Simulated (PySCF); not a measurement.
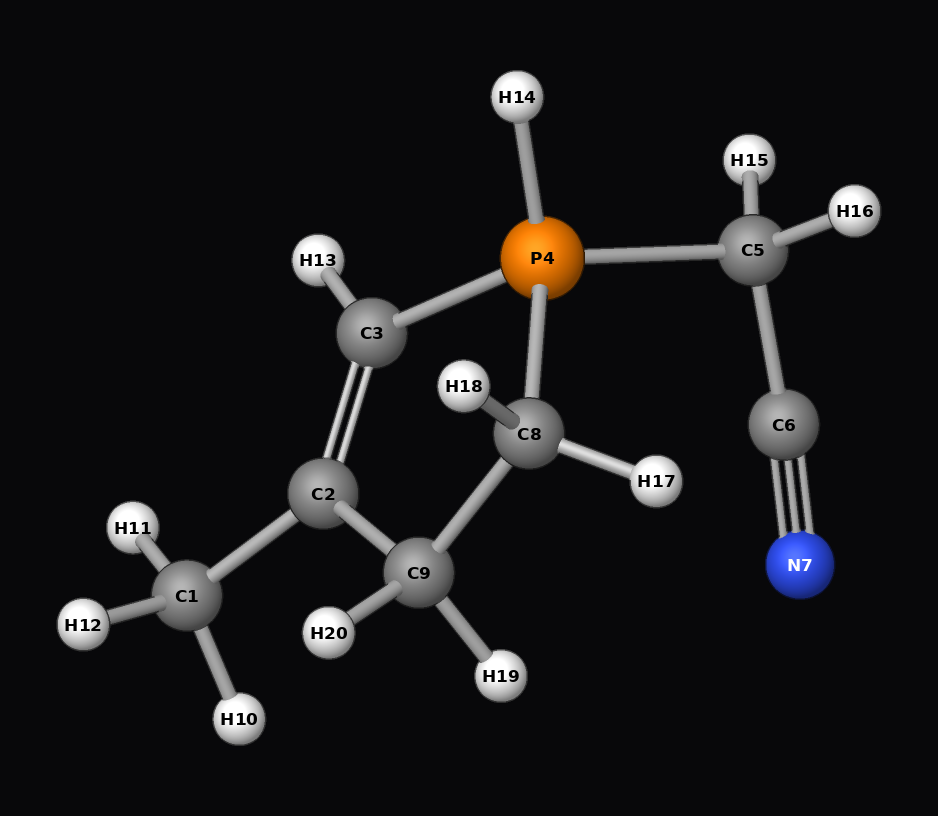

The questions are on Hirshfeld charges. Charge +1, singlet. The computed structure is the end point of a GFN2-xTB optimisation. No frequency run is at hand to confirm it as a minimum. Level of theory: PBE0/pcSseg-1, gas phase (PySCF 2.14.0).

List the Hirshfeld charges.

```tsv
atom	value (e)
C1	−0.09
C2	0.08
C3	−0.10
P4	0.47
C5	−0.05
C6	0.09
N7	−0.16
C8	−0.07
C9	−0.05
H10	0.08
H11	0.07
H12	0.08
H13	0.08
H14	0.06
H15	0.10
H16	0.10
H17	0.08
H18	0.08
H19	0.07
H20	0.08
```

The geometry is semi-empirical. Around P such bond lengths and angles can be off by a tenth of an ångström or more and by several degrees, and values that hang on the shape move with them.

The PBE0/pcSseg-1 NMR shielding run behind this (20 atoms in its input) took 50 s (wall time) on one thread of Arm Neoverse V1, with a peak memory of 1 GiB. The host was shared with other jobs, which can slow a run.
